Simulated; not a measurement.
**Run report: C2H3NOS, geometry relaxation**

C2H3NOS, SMILES OC1=NCS1, computed with RKS PBE/6-31G.

It belongs to a series of runs on one base structure; here: start relaxed. Figures and captions count atoms from 1; the log counts them from 0 in places.

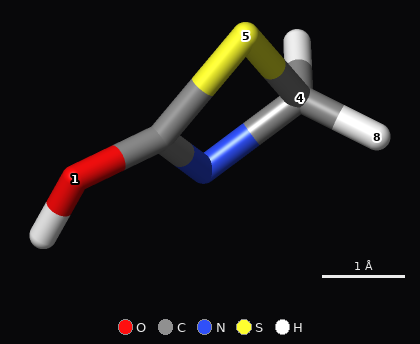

Fig. 1: The structure as given in the input (stick view, seen at a tilt; atoms are numbered from 1 in the order of the input).

**The input**
```yaml
crystal:
  periodic: [false, false, false]
  atoms:
    - { symbol: O, position_ang: [-0.2266, 1.9539, 0.6446] }
    - { symbol: C, position_ang: [-0.1134, 0.7994, 0.0953] }
    - { symbol: "N", position_ang: [-0.0298, -0.312, 0.7074] }
    - { symbol: C, position_ang: [0.2244, -1.1487, -0.4849] }
    - { symbol: S, position_ang: [0.012, 0.2964, -1.5192] }
    - { symbol: H, position_ang: [-0.2974, 1.9039, 1.5953] }
    - { symbol: H, position_ang: [-0.6295, -1.8902, -0.5745] }
    - { symbol: H, position_ang: [1.1524, -1.6599, -0.5198] }
basis:
  gaussian: { orbitals: "6-31G" }
hamiltonian:
  xc: pbe
relax:
  f_tol: 0.02
  max_steps: 40
```

Machine: 1 thread of Arm Neoverse V1, 24 GiB of memory available, shared host.

Launch command:
```bash
dft run input.yaml --threads 1 --pin off --max-ram 2048MiB --backend cpu --events-out ev --progress --plain --runs-dir out
```

**Log**
```
The last accepted step is kept in [file] (removed where the run ends without a failure and the disk answers)
Engine: dft, aarch64-unknown-linux-gnu
Functional definition: PBE
  parameter kappa = 0.804
  parameter beta = 0.06672455060314922
  exchange = pbe_x(kappa = kappa, mu = beta*pi^2/3)
  correlation = pbe_c(beta = beta)
769 factors; integrals over basis functions are off by at most 1.7e-4 eV
mean field evaluation 1: about -16470.4925 eV, gradient 6.2e1 eV
mean field evaluation 2: about -16397.1687 eV, gradient 1.4e2 eV
mean field evaluation 4: about -16478.2198 eV, gradient 1.4e1 eV
mean field evaluation 8: about -16478.7614 eV, gradient 1.2e-1 eV
mean field evaluation 16: about -16478.7443 eV, gradient 4.1e-5 eV
mean field -16478.74431316 eV, -605.5826838146 hartree, gradient 4.1e-5 eV, S^2 0.000000; 0 other end points of the search recorded, 0 dependent functions left out
the calculation of the forces begins
reference -16478.74433650 eV, -605.5826846723 hartree; 23, 23 occupied and 32, 32 virtual orbitals, 769 factors
relax step   1: F+E_penalty+E_count = -16478.74431316 eV  Δ(F+E_penalty+E_count) = +0.000e0 eV  max|allowed force component| = 6.598e0 eV/Å  Δτ_max = 0.0000 Å  (25 SCF iters, accepted)
these checks for a lower state are left out or cut short: starts, cluster_reference, orbital_swaps, neighbouring_geometries, increment
769 factors; integrals over basis functions are off by at most 1.7e-4 eV
mean field -16479.47604976 eV, -605.6095746388 hartree, gradient 2.1e-5 eV, S^2 0.000000; 0 other end points of the search recorded, 0 dependent functions left out
the calculation of the forces begins
reference -16479.47607333 eV, -605.6095755048 hartree; 23, 23 occupied and 32, 32 virtual orbitals, 769 factors
relax step   2: F+E_penalty+E_count = -16479.47604976 eV  Δ(F+E_penalty+E_count) = -7.317e-1 eV  max|allowed force component| = 3.068e0 eV/Å  Δτ_max = 0.1413 Å  (28 SCF iters, accepted)
these checks for a lower state are left out or cut short: starts, cluster_reference, orbital_swaps, neighbouring_geometries, increment
769 factors; integrals over basis functions are off by at most 1.7e-4 eV
mean field -16479.66598384 eV, -605.6165545873 hartree, gradient 9.6e-6 eV, S^2 0.000000; 0 other end points of the search recorded, 0 dependent functions left out
the calculation of the forces begins
reference -16479.66600770 eV, -605.6165554641 hartree; 23, 23 occupied and 32, 32 virtual orbitals, 769 factors
relax step   3: F+E_penalty+E_count = -16479.66598384 eV  Δ(F+E_penalty+E_count) = -1.899e-1 eV  max|allowed force component| = 9.970e-1 eV/Å  Δτ_max = 0.1181 Å  (30 SCF iters, accepted)
these checks for a lower state are left out or cut short: starts, cluster_reference, orbital_swaps, neighbouring_geometries, increment
769 factors; integrals over basis functions are off by at most 1.7e-4 eV
mean field evaluation 32: about -16479.5950 eV, gradient 5.4e-1 eV
mean field -16479.58097458 eV, -605.6134305546 hartree, gradient 8.6e-5 eV, S^2 0.000000; 0 other end points of the search recorded, 0 dependent functions left out
the calculation of the forces begins
reference -16479.58099902 eV, -605.6134314526 hartree; 23, 23 occupied and 32, 32 virtual orbitals, 769 factors
relax step   4: F+E_penalty+E_count = -16479.58097458 eV  Δ(F+E_penalty+E_count) = +8.501e-2 eV  max|allowed force component| = 1.941e0 eV/Å  Δτ_max = 0.1119 Å  (32 SCF iters, rejected (line search))
these checks for a lower state are left out or cut short: starts, cluster_reference, orbital_swaps, neighbouring_geometries, increment
769 factors; integrals over basis functions are off by at most 1.7e-4 eV
mean field -16479.72668610 eV, -605.6187853543 hartree, gradient 2.1e-5 eV, S^2 0.000000; 0 other end points of the search recorded, 0 dependent functions left out
the calculation of the forces begins
reference -16479.72671012 eV, -605.6187862368 hartree; 23, 23 occupied and 32, 32 virtual orbitals, 769 factors
relax step   5: F+E_penalty+E_count = -16479.72668610 eV  Δ(F+E_penalty+E_count) = -6.070e-2 eV  max|allowed force component| = 2.323e-1 eV/Å  Δτ_max = 0.0544 Å  (29 SCF iters, accepted)
these checks for a lower state are left out or cut short: starts, cluster_reference, orbital_swaps, neighbouring_geometries, increment
769 factors; integrals over basis functions are off by at most 1.7e-4 eV
mean field -16479.72879856 eV, -605.6188629858 hartree, gradient 6.9e-6 eV, S^2 0.000000; 0 other end points of the search recorded, 0 dependent functions left out
the calculation of the forces begins
reference -16479.72882255 eV, -605.6188638674 hartree; 23, 23 occupied and 32, 32 virtual orbitals, 769 factors
relax step   6: F+E_penalty+E_count = -16479.72879856 eV  Δ(F+E_penalty+E_count) = -2.112e-3 eV  max|allowed force component| = 9.539e-2 eV/Å  Δτ_max = 0.0142 Å  (30 SCF iters, accepted)
these checks for a lower state are left out or cut short: starts, cluster_reference, orbital_swaps, neighbouring_geometries, increment
769 factors; integrals over basis functions are off by at most 1.7e-4 eV
mean field -16479.72894478 eV, -605.6188683591 hartree, gradient 1.2e-5 eV, S^2 0.000000; 0 other end points of the search recorded, 0 dependent functions left out
the calculation of the forces begins
reference -16479.72896877 eV, -605.6188692408 hartree; 23, 23 occupied and 32, 32 virtual orbitals, 769 factors
relax step   7: F+E_penalty+E_count = -16479.72894478 eV  Δ(F+E_penalty+E_count) = -1.462e-4 eV  max|allowed force component| = 1.229e-2 eV/Å  Δτ_max = 0.0034 Å  (24 SCF iters, accepted)
769 factors; integrals over basis functions are off by at most 1.7e-4 eV
mean field evaluation 64: about -16479.7392 eV, gradient 1.4e0 eV
```

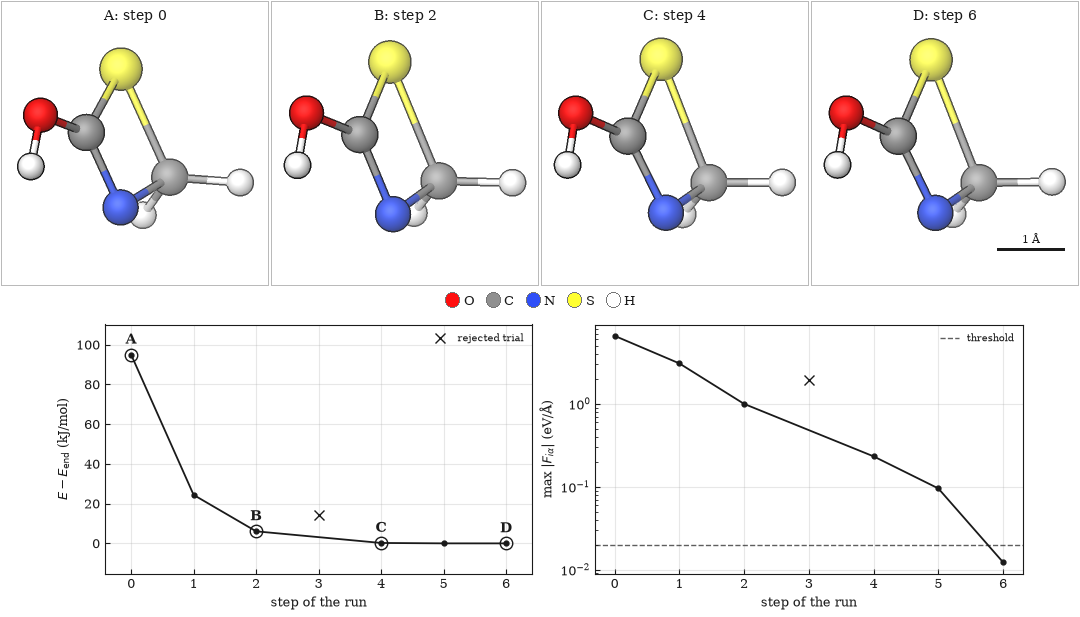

Fig. 2: Frames of the relaxation (ball-and-stick view, seen at a tilt) above the curves, on which the letters mark them (the first geometry is step 0 here and step 1 in the log).

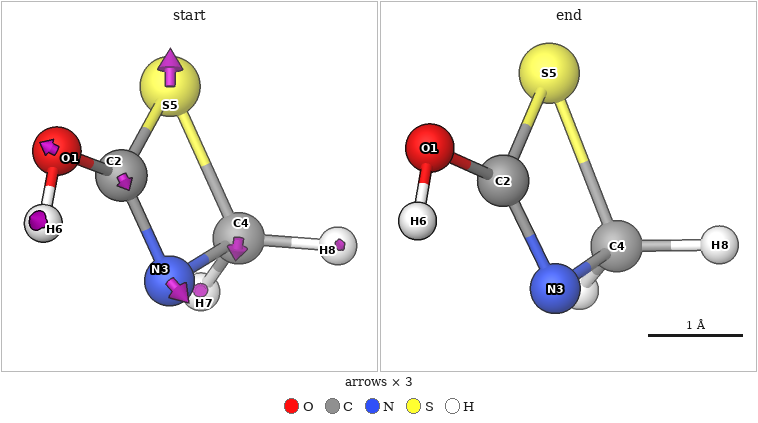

Fig. 3: Before (left) and after (right) the relaxation, at one scale (ball-and-stick view, seen at a tilt). The pink arrows give the displacements, magnified 3 times. The largest move after the best rigid fit is that of S5, 0.14 Å. Largest moves by element: S 0.14 Å, N 0.11 Å, H 0.09 Å, C 0.09 Å, O 0.07 Å. Among the contacts that change: C4–S5 1.790 → 1.989 Å, C2–S5 1.696 → 1.842 Å, O1–C2 1.284 → 1.353 Å, O1–H6 0.955 → 0.993 Å. Among the angles that change: O1–C2–S5 132.9° → 124.3°, S5–C4–H8 118.3° → 110.3°, C2–S5–C4 72.4° → 65.6°. Over 6 geometry steps the energy falls by 95.0 kJ/mol. Largest force component: 6.6 eV/Å at the start, 0.012 eV/Å at the end. The line search rejected the trial step at point 3 (counted from 0) and went back. (Atoms are counted from 1 in the order of the input.)

```
mean field -16479.72894478 eV, -605.6188683591 hartree, gradient 1.2e-5 eV, S^2 0.000000; 1 other end points of the search recorded, 0 dependent functions left out
the calculation of the forces begins
reference -16479.72896877 eV, -605.6188692408 hartree; 23, 23 occupied and 32, 32 virtual orbitals, 769 factors
Total energy: -16479.72896877 eV, -605.6188692408 hartree
Atom 0 at    -0.272689     2.010872     0.634622 Å, force    -0.002986    -0.002744     0.002439 eV/Å
Atom 1 at    -0.094089     0.762078     0.145074 Å, force     0.008848    -0.011438    -0.005964 eV/Å
Atom 2 at     0.029202    -0.375728     0.780447 Å, force    -0.001840     0.009167     0.005685 eV/Å
Atom 3 at     0.183478    -1.213676    -0.439095 Å, force    -0.000809    -0.009936    -0.004324 eV/Å
Atom 4 at     0.026165     0.357744    -1.648358 Å, force    -0.000930     0.002444    -0.006376 eV/Å
Atom 5 at    -0.306751     1.987696     1.626648 Å, force    -0.000749     0.004429     0.005466 eV/Å
Atom 6 at    -0.646615    -1.910371    -0.611843 Å, force     0.010755     0.004294     0.001271 eV/Å
Atom 7 at     1.173398    -1.675815    -0.543296 Å, force    -0.012288     0.003784     0.001803 eV/Å
Dipole moment:     0.014021    -0.158222     0.172835 e Å
```

**Trajectory as extended XYZ (Å, eV, eV/Å), 7 frames, from step=1 to step=7**
```
8
Properties=species:S:1:pos:R:3:forces:R:3 step=1 energy=-16478.74431
O    -0.2266    1.9539    0.6446   -0.5104   3.6108  -0.8615
C    -0.1134    0.7994    0.0953    0.0743  -0.5809   1.1744
N    -0.0298   -0.3120    0.7074    0.8266  -2.6584   3.4399
C     0.2244   -1.1487   -0.4849   -2.8110  -2.2277   1.4090
S     0.0120    0.2964   -1.5192    0.3342   1.8190  -6.5979
H    -0.2974    1.9039    1.5953   -0.0831  -0.1305   1.7126
H    -0.6295   -1.8902   -0.5745    0.8512   0.5072  -0.2486
H     1.1524   -1.6599   -0.5198    1.3182  -0.3395  -0.0281
8
Properties=species:S:1:pos:R:3:forces:R:3 step=2 energy=-16479.47605
O    -0.3055    1.9838    0.6406   -0.1936   1.3662  -0.5409
C    -0.0930    0.7870    0.1100    0.3269  -0.6517   1.6981
N     0.0971   -0.3324    0.7661   -0.2952  -0.5117   0.5178
C     0.1902   -1.1709   -0.4726   -0.2166  -1.4209   1.0149
S     0.0673    0.3114   -1.5764   -0.2234   1.0714  -3.0684
H    -0.3322    1.9499    1.6195    0.0071  -0.1377   0.4650
H    -0.6618   -1.8754   -0.5817    0.2048   0.3596  -0.0121
H     1.1301   -1.7105   -0.5613    0.3900  -0.0752  -0.0743
8
Properties=species:S:1:pos:R:3:forces:R:3 step=3 energy=-16479.66598
O    -0.2641    2.0151    0.6399    0.1105   0.1733  -0.1928
C    -0.0611    0.7775    0.1336   -0.5792  -0.7491   0.9970
N    -0.0089   -0.3750    0.7960    0.5281   0.6309  -0.9011
C     0.1918   -1.1945   -0.4571   -0.2569  -0.6245   0.5042
S    -0.0073    0.3282   -1.6396    0.3217   0.3931  -0.3518
H    -0.3084    1.9840    1.6317    0.0101  -0.0648  -0.0481
H    -0.6264   -1.9057   -0.6276   -0.0349  -0.0364   0.0045
H     1.1766   -1.6869   -0.5327   -0.0994   0.2775  -0.0121
8
Properties=species:S:1:pos:R:3:forces:R:3 step=4 energy=-16479.58098 accepted=F
O    -0.2659    2.0034    0.6066    0.0440  -0.2842   0.5888
C    -0.0846    0.7337    0.1729   -0.2450   1.2305  -1.6003
N     0.0176   -0.3964    0.7739    0.0870  -0.4815   1.9365
C     0.1839   -1.2407   -0.3555    0.0581  -0.3109  -1.9412
S     0.0065    0.4023   -1.6374    0.1340  -0.3068   0.1588
H    -0.3024    2.0020    1.5982   -0.0325   0.2040   0.1218
H    -0.6440   -1.9031   -0.6499    0.0421  -0.0408   0.3874
H     1.1810   -1.6585   -0.5647   -0.0878  -0.0103   0.3482
8
Properties=species:S:1:pos:R:3:forces:R:3 step=5 energy=-16479.72669
O    -0.2812    2.0126    0.6354   -0.0076  -0.0369   0.0050
C    -0.0999    0.7646    0.1427    0.1156  -0.1756   0.1333
N     0.0390   -0.3755    0.7805   -0.0971   0.2323  -0.1281
C     0.1848   -1.2121   -0.4392    0.0934  -0.0838  -0.0278
S     0.0309    0.3651   -1.6514   -0.0344  -0.0780   0.0619
H    -0.3054    1.9881    1.6283   -0.0046   0.0012  -0.0201
H    -0.6455   -1.9098   -0.6083   -0.0295   0.0504  -0.0148
H     1.1694   -1.6903   -0.5439   -0.0358   0.0902  -0.0094
8
Properties=species:S:1:pos:R:3:forces:R:3 step=6 energy=-16479.72880
O    -0.2744    2.0108    0.6347    0.0074  -0.0134  -0.0001
C    -0.0942    0.7614    0.1451   -0.0193   0.0954  -0.0200
N     0.0276   -0.3743    0.7812    0.0119  -0.0830  -0.0070
C     0.1832   -1.2127   -0.4396    0.0047  -0.0350   0.0129
S     0.0256    0.3582   -1.6490    0.0047  -0.0047   0.0117
H    -0.3038    1.9883    1.6272   -0.0033   0.0010  -0.0073
H    -0.6444   -1.9122   -0.6137   -0.0036   0.0197   0.0101
H     1.1725   -1.6766   -0.5417   -0.0025   0.0200  -0.0003
8
Properties=species:S:1:pos:R:3:forces:R:3 step=7 energy=-16479.72894
O    -0.2727    2.0109    0.6346   -0.0030  -0.0027   0.0024
C    -0.0941    0.7621    0.1451    0.0088  -0.0114  -0.0060
N     0.0292   -0.3757    0.7804   -0.0018   0.0092   0.0057
C     0.1835   -1.2137   -0.4391   -0.0008  -0.0099  -0.0043
S     0.0262    0.3577   -1.6484   -0.0009   0.0024  -0.0064
H    -0.3068    1.9877    1.6266   -0.0007   0.0044   0.0055
H    -0.6466   -1.9104   -0.6118    0.0108   0.0043   0.0013
H     1.1734   -1.6758   -0.5433   -0.0123   0.0038   0.0018
```

**Summary**

| quantity | value |
| --- | --- |
| outcome | converged |
| total energy | −16479.7290 eV |
| mean-field energy | −16479.7290 eV |
| largest force (length of the vector) at the end | 0.016 eV/Å |
| wall time | 21 s |
| peak memory | 0.15 GiB |
